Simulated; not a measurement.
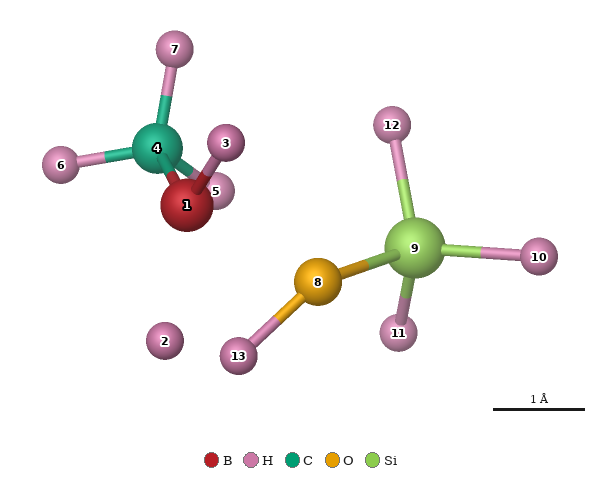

Figure 1. The input geometry (ball-and-stick view, seen at a tilt; atoms are numbered from 1 in the order of the input). Bond lengths as drawn: B–C 1.60 Å, B–H 1.19 Å, C–H 1.11 Å, H–O 1.26 Å, H–Si 1.46 Å and O–Si 1.68 Å.

**Run report: CH$_{9}$BOSi, geometry relaxation**

- system: CH$_{9}$BOSi
- method: RKS B3LYP-D4/def2-SVP

The input holds or restrains some coordinates. It belongs to a series of runs on one base structure; here: pulled along the bonds that form and break, towards end B. Figures and captions count atoms from 1; the log counts them from 0 in places.

### Output
```
The last accepted step is kept in [file] (removed where the run ends without a failure and the disk answers)
Engine: dft, aarch64-unknown-linux-gnu
Functional definition: B3LYP
  parameter a0 = 0.2
  parameter ax = 0.72
  parameter ac = 0.81
  exchange = (1 - a0 - ax)*slater_x + ax*b88_x + a0*exact_x
  correlation = (1 - ac)*vwn_rpa_c + ac*lyp_c
1132 factors; integrals over basis functions are off by at most 4.8e-4 eV
mean field evaluation 1: about -11770.3400 eV, gradient 6.0e1 eV
mean field evaluation 2: about -11756.6694 eV, gradient 1.0e2 eV
mean field evaluation 4: about -11777.9429 eV, gradient 4.5e0 eV
mean field evaluation 8: about -11778.0126 eV, gradient 1.2e-1 eV
mean field evaluation 16: about -11778.0126 eV, gradient 1.2e-5 eV
mean field -11778.01260598 eV, -432.8339798459 hartree, gradient 1.2e-5 eV, S^2 0.000000; 0 other end points of the search recorded, 0 dependent functions left out
the calculation of the forces begins
reference -11778.01287832 eV, -432.8339898543 hartree; 21, 21 occupied and 84, 84 virtual orbitals, 1132 factors
relax step   1: F+E_penalty+E_count = -11778.40529900 eV  Δ(F+E_penalty+E_count) = +0.000e0 eV  max|allowed force component| = 4.040e0 eV/Å  E_restraint = 26.47177925 eV  max|allowed force component, restraints' pulls added| = 2.595e1 eV/Å  Δτ_max = 0.0000 Å  (26 SCF iters, accepted)
  distance B 0 - O 7 = 1.7100 Å
  distance H 12 - H 1 = 0.8613 Å
  distance B 0 - H 1 = 1.5400 Å
  distance H 12 - O 7 = 1.2551 Å
these checks for a lower state are left out or cut short: starts, cluster_reference, orbital_swaps, neighbouring_geometries, increment
1132 factors; integrals over basis functions are off by at most 7.0e-4 eV
mean field -11778.73234077 eV, -432.8604296116 hartree, gradient 1.5e-5 eV, S^2 0.000000; 0 other end points of the search recorded, 0 dependent functions left out
[... from here on the field's lines of each further geometry are left out, up to the last ...]
relax step   2: F+E_penalty+E_count = -11779.12447794 eV  Δ(F+E_penalty+E_count) = -7.192e-1 eV  max|allowed force component| = 5.583e0 eV/Å  E_restraint = 11.50605114 eV  max|allowed force component, restraints' pulls added| = 1.910e1 eV/Å  Δτ_max = 0.1949 Å  (33 SCF iters, accepted)
relax step   3: F+E_penalty+E_count = -11780.22286514 eV  Δ(F+E_penalty+E_count) = -1.098e0 eV  max|allowed force component| = 4.294e0 eV/Å  E_restraint = 2.53377091 eV  max|allowed force component, restraints' pulls added| = 8.970e0 eV/Å  Δτ_max = 0.1945 Å  (32 SCF iters, accepted)
relax step   4: F+E_penalty+E_count = -11781.05325186 eV  Δ(F+E_penalty+E_count) = -8.304e-1 eV  max|allowed force component| = 1.865e0 eV/Å  E_restraint = 0.11010574 eV  max|allowed force component, restraints' pulls added| = 1.915e0 eV/Å  Δτ_max = 0.1948 Å  (26 SCF iters, accepted)
relax step   5: F+E_penalty+E_count = -11781.46266668 eV  Δ(F+E_penalty+E_count) = -4.094e-1 eV  max|allowed force component| = 1.743e0 eV/Å  E_restraint = 0.05737396 eV  max|allowed force component, restraints' pulls added| = 9.660e-1 eV/Å  Δτ_max = 0.1923 Å  (27 SCF iters, accepted)
relax step   6: F+E_penalty+E_count = -11781.64979914 eV  Δ(F+E_penalty+E_count) = -1.871e-1 eV  max|allowed force component| = 1.060e0 eV/Å  E_restraint = 0.09279073 eV  max|allowed force component, restraints' pulls added| = 1.202e0 eV/Å  Δτ_max = 0.1901 Å  (26 SCF iters, accepted)
relax step   7: F+E_penalty+E_count = -11781.70041295 eV  Δ(F+E_penalty+E_count) = -5.061e-2 eV  max|allowed force component| = 1.480e0 eV/Å  E_restraint = 0.07056116 eV  max|allowed force component, restraints' pulls added| = 3.516e-1 eV/Å  Δτ_max = 0.2000 Å  (26 SCF iters, accepted)
relax step   8: F+E_penalty+E_count = -11781.71230096 eV  Δ(F+E_penalty+E_count) = -1.189e-2 eV  max|allowed force component| = 1.585e0 eV/Å  E_restraint = 0.06398365 eV  max|allowed force component, restraints' pulls added| = 3.754e-1 eV/Å  Δτ_max = 0.2000 Å  (25 SCF iters, accepted)
the calculation of the forces begins
reference -11781.34549106 eV, -432.9564611136 hartree; 21, 21 occupied and 84, 84 virtual orbitals, 1132 factors
relax step   9: F+E_penalty+E_count = -11781.71447249 eV  Δ(F+E_penalty+E_count) = -2.172e-3 eV  max|allowed force component| = 1.578e0 eV/Å  E_restraint = 0.06129877 eV  max|allowed force component, restraints' pulls added| = 4.975e-2 eV/Å  Δτ_max = 0.0636 Å  (28 SCF iters, accepted)
```

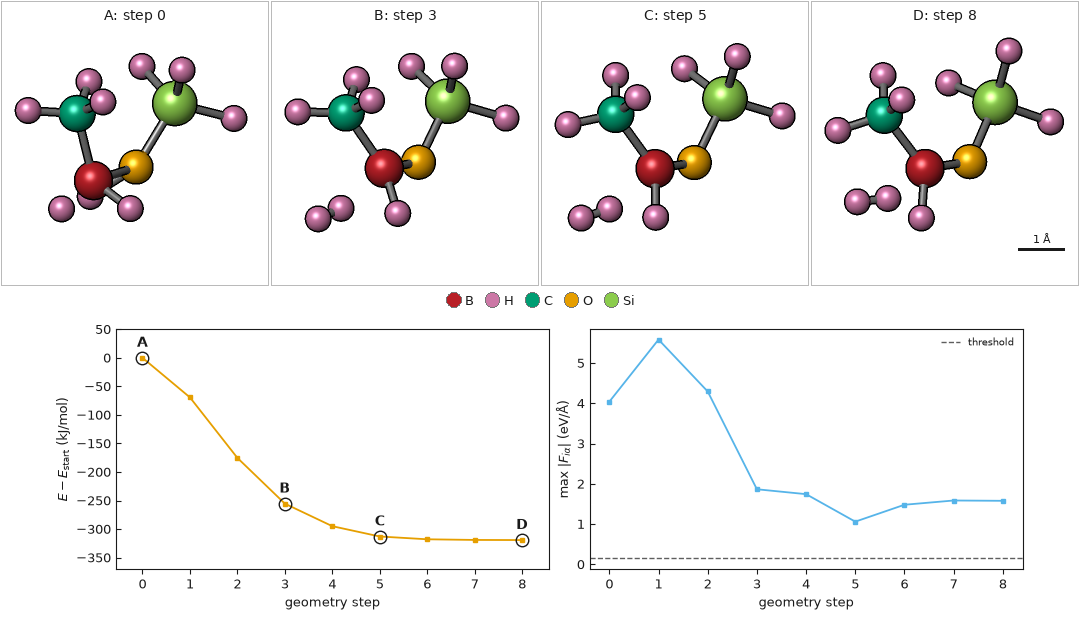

Figure 2. Frames of the restrained relaxation (ball-and-stick view, seen at a tilt) above the curves, on which the letters mark them (the first geometry is step 0 here and step 1 in the log).

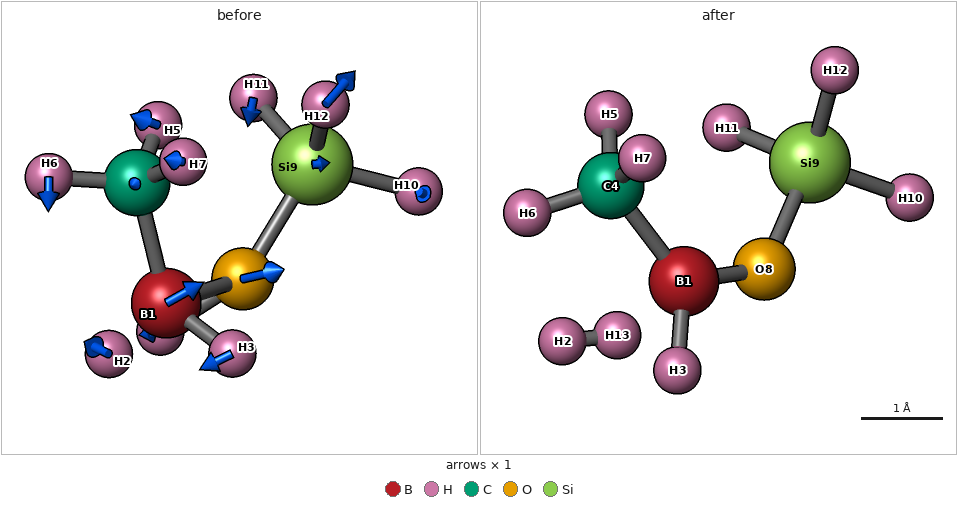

Figure 3. Before (left) and after (right) the restrained relaxation, at one scale (ball-and-stick view, seen at a tilt). The blue arrows give the displacements, at true length. After 8 geometry steps the energy has fallen by 319.3 kJ/mol. The largest force component goes from 4 to 1.6 eV/Å. The atom that moves furthest after the best rigid fit is O8 (0.75 Å). By element the largest moves are O 0.75 Å, H 0.69 Å, B 0.55 Å, Si 0.24 Å, C 0.15 Å. Distances before and after: O8–H13 1.255 → 2.222 Å, B1–O8 1.710 → 1.385 Å, H2–H13 0.861 → 0.717 Å, Si9–H11 1.460 → 1.492 Å. Among the angles that change: C4–B1–O8 101.2° → 123.3°, H3–B1–O8 97.0° → 115.7°, B1–O8–Si9 125.0° → 133.3°. (Atoms are counted from 1 in the order of the input.)

```
  distance B 0 - O 7 = 1.3849 Å
  distance H 12 - H 1 = 0.7170 Å
  distance B 0 - H 1 = 2.3980 Å
  distance H 12 - O 7 = 2.2221 Å
1132 factors; integrals over basis functions are off by at most 5.4e-4 eV
mean field -11781.34521770 eV, -432.9564510680 hartree, gradient 2.3e-5 eV, S^2 0.000000; 1 other end points of the search recorded, 0 dependent functions left out
the calculation of the forces begins
reference -11781.34549106 eV, -432.9564611136 hartree; 21, 21 occupied and 84, 84 virtual orbitals, 1132 factors
Total energy: -11781.71474585 eV, -432.9700309769 hartree
Atom 0 at     0.037565    -0.389067    -0.402874 Å, force     0.209789    -0.720202    -0.109311 eV/Å
Atom 1 at    -0.326753    -0.084866     1.947734 Å, force    -0.672987     1.577672     0.638740 eV/Å
Atom 2 at     0.984296     0.361762    -0.322337 Å, force     0.001817    -0.004567    -0.002905 eV/Å
Atom 3 at    -1.374116     0.138878    -0.852156 Å, force    -0.019708    -0.020564     0.037327 eV/Å
Atom 4 at    -2.211709    -0.552917    -0.664759 Å, force    -0.000217     0.001288    -0.011351 eV/Å
Atom 5 at    -1.605443     1.109182    -0.382097 Å, force     0.001193     0.004751    -0.004279 eV/Å
Atom 6 at    -1.340679     0.333101    -1.941619 Å, force     0.015941    -0.000497     0.006331 eV/Å
Atom 7 at     0.310637    -1.727134    -0.172679 Å, force    -0.100944     0.547533    -0.431472 eV/Å
Atom 8 at    -0.612126    -3.124780    -0.273441 Å, force    -0.049747     0.033796    -0.029563 eV/Å
Atom 9 at     0.312260    -4.275936    -0.121860 Å, force     0.011758    -0.012529     0.015547 eV/Å
Atom 10 at    -1.632379    -3.136517     0.814563 Å, force     0.022012    -0.013697     0.022029 eV/Å
Atom 11 at    -1.307590    -3.203567    -1.589650 Å, force     0.011237    -0.009286    -0.011549 eV/Å
Atom 12 at    -0.063263    -0.729540     1.777373 Å, force     0.569856    -1.383699    -0.119546 eV/Å
Dipole moment:    -0.237573    -0.066933    -0.033351 e Å
```

### Trajectory as extended XYZ (Å, eV, eV/Å), 9 frames, from step=1 to step=9
```
13
Properties=species:S:1:pos:R:3:forces:R:3 step=1 energy=-11778.40530
B     0.0000    0.0000    0.0000   -0.6870  -4.0403   0.5940
H     0.0000    0.0000    1.5400   -0.0606   3.8679  -0.1835
H     1.0305    0.0000   -0.5950    0.6618   1.4507   0.4282
C    -1.3856    0.0000   -0.8000    0.0241   1.4481   0.8196
H    -1.9458   -0.9305   -0.5708   -0.1283   0.7958  -0.1230
H    -1.9898    0.8797   -0.4946   -0.2215  -0.1914  -0.3850
H    -1.1839    0.0508   -1.8903   -0.1337   0.0578   0.3179
O     0.0715   -1.6212    0.5392    0.2677  -1.1787  -0.3445
Si   -0.6985   -2.9178   -0.2012    0.5808   0.1522   0.4750
H     0.2063   -4.0629   -0.2427    0.3446  -0.4914   0.0188
H    -1.8953   -3.2713    0.5566   -0.5674  -0.2143   0.2636
H    -1.0766   -2.5477   -1.5620   -0.0507  -0.0864  -0.5200
H     0.0379   -0.8605    1.5370   -0.0298  -1.5701  -1.3612
13
Properties=species:S:1:pos:R:3:forces:R:3 step=2 energy=-11779.12448
B    -0.0015   -0.1153   -0.1281   -0.6533  -5.5828   0.1982
H     0.0003    0.0274    1.7329   -0.0530   1.7602   0.7759
H     1.0542    0.0187   -0.6047    1.0247   1.6001   0.3328
C    -1.3981    0.0099   -0.8069   -0.2101   0.9755   0.7324
H    -1.9509   -0.9197   -0.5736   -0.2354   0.7008  -0.1819
H    -1.9936    0.8828   -0.4969   -0.1393   0.0775  -0.2855
H    -1.1892    0.0528   -1.8902   -0.1916   0.1289   0.0128
O     0.0910   -1.6507    0.3988    0.5333   1.2312  -0.9961
Si   -0.7069   -2.9442   -0.2180    0.4192   0.0819  -0.0699
H     0.2118   -4.0730   -0.2434    0.2900  -0.6652   0.0077
H    -1.9024   -3.2737    0.5606   -0.5162  -0.2169   0.2610
H    -1.0791   -2.5522   -1.5717   -0.3345  -0.3534  -0.7478
H     0.0352   -0.7442    1.6573    0.0663   0.2621  -0.0396
13
Properties=species:S:1:pos:R:3:forces:R:3 step=3 energy=-11780.22286
B    -0.0053   -0.2664   -0.2504    0.4418  -4.2937   0.3099
H     0.0003    0.0563    1.8782   -0.1684   3.6029   0.9383
H     1.0726    0.0432   -0.5994    0.5780   1.3503   0.2388
C    -1.4058    0.0171   -0.8039   -0.3244   0.3071   0.1472
H    -1.9568   -0.9105   -0.5768   -0.5244   0.5790  -0.2600
H    -1.9932    0.8871   -0.4975    0.0362   0.2689  -0.0830
H    -1.1935    0.0558   -1.8890   -0.3748   0.1172  -0.1003
O     0.1145   -1.6625    0.2393    1.2179   3.1369  -0.0675
Si   -0.7090   -2.9543   -0.2311   -0.4944  -1.1605  -0.7440
H     0.2144   -4.0825   -0.2438    0.2313  -0.6163   0.0515
H    -1.9075   -3.2755    0.5639   -0.2916  -0.0761   0.2683
H    -1.0874   -2.5608   -1.5845   -0.4813  -0.5604  -0.7762
H     0.0275   -0.6284    1.8115    0.1543  -2.6553   0.0771
13
Properties=species:S:1:pos:R:3:forces:R:3 step=4 energy=-11781.05325
B     0.0207   -0.4038   -0.3570    0.7341   0.3216   0.1406
H    -0.0026    0.1329    1.9745   -0.0716   1.8648   0.2987
H     1.0984    0.1161   -0.5777   -0.3433   0.5472   0.1001
C    -1.4083    0.0185   -0.8043    0.1746  -0.3364  -0.3289
H    -2.0065   -0.8805   -0.5956   -0.5812   0.3646  -0.1869
H    -1.9659    0.9059   -0.4922    0.2968   0.2852   0.0943
H    -1.2279    0.0626   -1.8982   -0.4760   0.1292  -0.1275
O     0.1666   -1.6637    0.1158    1.1408   0.4174   0.6909
Si   -0.7061   -2.9775   -0.2585   -0.7064  -1.2392  -0.7509
H     0.2184   -4.1178   -0.2400    0.1049  -0.3804   0.0564
H    -1.9048   -3.2735    0.5747    0.0447   0.1075   0.1655
H    -1.1227   -2.6179   -1.6254   -0.3640  -0.6190  -0.4371
H     0.0112   -0.5824    2.0001    0.0465  -1.4626   0.2848
13
Properties=species:S:1:pos:R:3:forces:R:3 step=5 energy=-11781.46267
B     0.0480   -0.3949   -0.3232   -0.3498  -1.2677   0.0993
H    -0.0172    0.1853    2.0028   -0.1286   1.7430   0.2859
H     1.0665    0.2149   -0.5083    0.0360   0.3513   0.2154
C    -1.3984    0.0431   -0.8104    0.1927  -0.5675  -0.1956
H    -2.1051   -0.7881   -0.6144   -0.0823   0.3245  -0.0040
H    -1.8749    0.9780   -0.4817    0.3223   0.1241   0.0659
H    -1.2894    0.0910   -1.9169   -0.1443   0.1556   0.0953
O     0.2183   -1.7131    0.1211    0.0627   0.9022  -0.5626
Si   -0.6880   -3.0557   -0.3023   -0.0858   0.0604  -0.1387
H     0.2221   -4.2173   -0.2390    0.0500  -0.1707  -0.0079
H    -1.8699   -3.2982    0.5804    0.0943   0.0807   0.0408
H    -1.1650   -2.7942   -1.6895   -0.0621  -0.3088  -0.0515
H     0.0239   -0.5322    1.9976    0.0949  -1.4270   0.1578
13
Properties=species:S:1:pos:R:3:forces:R:3 step=6 energy=-11781.64980
B     0.0288   -0.4474   -0.3144    0.3259  -0.5828   0.3665
H    -0.0832    0.2792    1.9777   -0.2143   1.0601   0.3633
H     1.0164    0.2771   -0.3358   -0.2814  -0.2089  -0.0227
C    -1.3867    0.0488   -0.7915   -0.4552  -0.1795  -0.2114
H    -2.2007   -0.6873   -0.5869    0.2585   0.3328  -0.0200
H    -1.7181    1.0430   -0.4167    0.3118  -0.3074  -0.0786
H    -1.3277    0.1371   -1.8996   -0.0407   0.0858   0.1400
O     0.2378   -1.7712    0.0762   -0.1580   0.6683  -0.7538
Si   -0.6697   -3.1302   -0.3385   -0.0200   0.0767   0.0149
H     0.2357   -4.3015   -0.2512    0.0246  -0.0419   0.0116
H    -1.8287   -3.3264    0.5866    0.0825   0.0524  -0.0318
H    -1.1736   -2.9716   -1.7390    0.0193  -0.0830   0.1031
H     0.0403   -0.4312    1.8493    0.1469  -0.8726   0.1192
13
Properties=species:S:1:pos:R:3:forces:R:3 step=7 energy=-11781.70041
B     0.0080   -0.4079   -0.3353    0.4102  -0.7777  -0.3288
H    -0.1432    0.0907    2.0071   -0.3358   1.4799   0.5445
H     0.9674    0.3349   -0.3129   -0.0742  -0.0227   0.0836
C    -1.3924    0.0914   -0.8436   -0.1070  -0.0028   0.1894
H    -2.2306   -0.5724   -0.5767   -0.0373  -0.0193  -0.0521
H    -1.6199    1.0984   -0.4613   -0.0001   0.0747  -0.0129
H    -1.3704    0.1795   -1.9467    0.0538  -0.0192   0.0251
O     0.2716   -1.7411   -0.0513   -0.1663   0.5874  -0.3816
Si   -0.6360   -3.1296   -0.3147    0.0427  -0.0063  -0.0871
H     0.2766   -4.2946   -0.1686   -0.0062   0.0339  -0.0045
H    -1.7445   -3.2425    0.6711   -0.0296   0.0270   0.0712
H    -1.2089   -3.0899   -1.6915    0.0018  -0.0627   0.0144
H    -0.0071   -0.5983    1.8406    0.2480  -1.2922  -0.0613
13
Properties=species:S:1:pos:R:3:forces:R:3 step=8 energy=-11781.71230
B     0.0392   -0.3902   -0.4073    0.1698  -0.7709   0.1501
H    -0.2741   -0.0492    1.9498   -0.5228   1.5855   0.5985
H     0.9782    0.3675   -0.3059    0.0168  -0.0220  -0.0827
C    -1.3774    0.1251   -0.8497   -0.0224  -0.0196  -0.0852
H    -2.2129   -0.5614   -0.6317    0.0297  -0.0010  -0.0383
H    -1.6038    1.1041   -0.3982    0.0046   0.0447  -0.0153
H    -1.3544    0.2899   -1.9465   -0.0272   0.0093   0.0691
O     0.3080   -1.7255   -0.1506   -0.1101   0.5339  -0.5299
Si   -0.6212   -3.1191   -0.2852    0.0392   0.0188  -0.0040
H     0.2983   -4.2751   -0.1224   -0.0080   0.0084  -0.0057
H    -1.6561   -3.1475    0.7896    0.0073   0.0087  -0.0147
H    -1.2827   -3.1798   -1.6216    0.0031  -0.0102   0.0331
H    -0.0702   -0.7203    1.7959    0.4199  -1.3856  -0.0747
13
Properties=species:S:1:pos:R:3:forces:R:3 step=9 energy=-11781.71447
B     0.0376   -0.3891   -0.4029    0.2098  -0.7202  -0.1093
H    -0.3268   -0.0849    1.9477   -0.6730   1.5777   0.6387
H     0.9843    0.3618   -0.3223    0.0018  -0.0046  -0.0029
C    -1.3741    0.1389   -0.8522   -0.0197  -0.0206   0.0373
H    -2.2117   -0.5529   -0.6648   -0.0002   0.0013  -0.0114
H    -1.6054    1.1092   -0.3821    0.0012   0.0048  -0.0043
H    -1.3407    0.3331   -1.9416    0.0159  -0.0005   0.0063
O     0.3106   -1.7271   -0.1727   -0.1009   0.5475  -0.4315
Si   -0.6121   -3.1248   -0.2734   -0.0497   0.0338  -0.0296
H     0.3123   -4.2759   -0.1219    0.0118  -0.0125   0.0155
H    -1.6324   -3.1365    0.8146    0.0220  -0.0137   0.0220
H    -1.3076   -3.2036   -1.5897    0.0112  -0.0093  -0.0115
H    -0.0633   -0.7295    1.7774    0.5699  -1.3837  -0.1195
```

The run was set up as follows.

### The input
```yaml
crystal:
  periodic: [false, false, false]
  atoms:
    - { symbol: B, position_ang: [0.0, 0.0, 0.0] }
    - { symbol: H, position_ang: [0.0, 0.0, 1.54] }
    - { symbol: H, position_ang: [1.0305, 0.0, -0.595] }
    - { symbol: C, position_ang: [-1.3856, 0.0, -0.8] }
    - { symbol: H, position_ang: [-1.9458, -0.9305, -0.5708] }
    - { symbol: H, position_ang: [-1.9898, 0.8797, -0.4946] }
    - { symbol: H, position_ang: [-1.1839, 0.0508, -1.8903] }
    - { symbol: O, position_ang: [0.0715, -1.6212, 0.5392] }
    - { symbol: Si, position_ang: [-0.6985, -2.9178, -0.2012] }
    - { symbol: H, position_ang: [0.2063, -4.0629, -0.2427] }
    - { symbol: H, position_ang: [-1.8953, -3.2713, 0.5566] }
    - { symbol: H, position_ang: [-1.0766, -2.5477, -1.562] }
    - { symbol: H, position_ang: [0.0379, -0.8605, 1.537] }
basis:
  gaussian: { orbitals: def2-SVP }
hamiltonian:
  xc: b3lyp
  dispersion: d4
relax:
  f_tol: 0.15
  max_steps: 25
  restrain:
    - { distance: [0, 7], at: 1.41, k: 30.0 }
    - { distance: [12, 1], at: 0.66, k: 30.0 }
    - { distance: [0, 1], at: 2.39, k: 30.0 }
    - { distance: [12, 7], at: 2.21, k: 30.0 }
```

Run as:
```bash
dft run input.yaml --threads 2 --pin off --max-ram 3072MiB --backend cpu --events-out ev --progress --plain --runs-dir out
```

### Results in brief

| quantity | value |
| --- | --- |
| outcome | converged under the restraints of the input |
| total energy | −11781.7147 eV |
| mean-field energy | −11781.3455 eV |
| largest force (length of the vector) at the end, held atoms and coordinates included | 1.830 eV/Å |
| hardware | 2 threads of Arm Neoverse V2, 24 GiB of memory available, shared host |
| wall time | 25 s (CPU time 48 s) |
| peak memory | 0.22 GiB |
